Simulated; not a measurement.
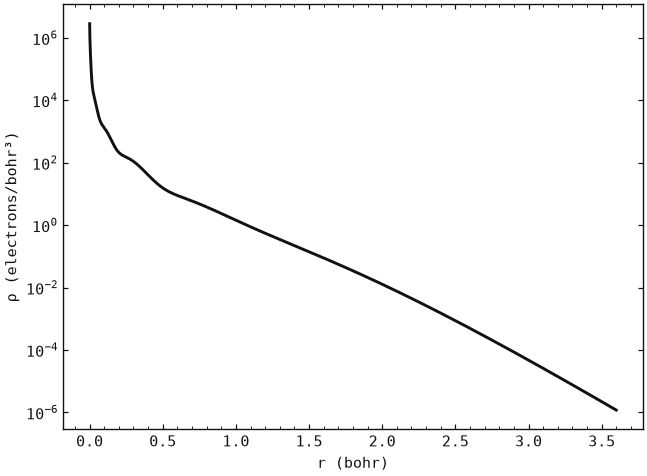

System: the Np¹²⁺ ion, configuration [Xe] 4f14 5d10 6s2 6p1 (6p1/2: 1). Level of theory: Dirac Kohn-Sham, PBE, spin-unpolarised, spherical densities, finite nucleus. Computed with the in-house radial solver.

The plot shows the electron density ρ(r) on a logarithmic scale.

Q: What does the plot show?

Answer: The density falls from 2.9×10⁶ electrons/bohr³ at the inner end (r = 0.00054 bohr) to 0.001 at r = 2.48 bohr, a common measure of the size of an atom or ion. The steps in the slope mark the shells; the radial density has its minima at 0.018, 0.073 and 0.21 bohr.

Time and hardware: the run behind this took 0.17 s of wall time on one thread (processor not recorded).
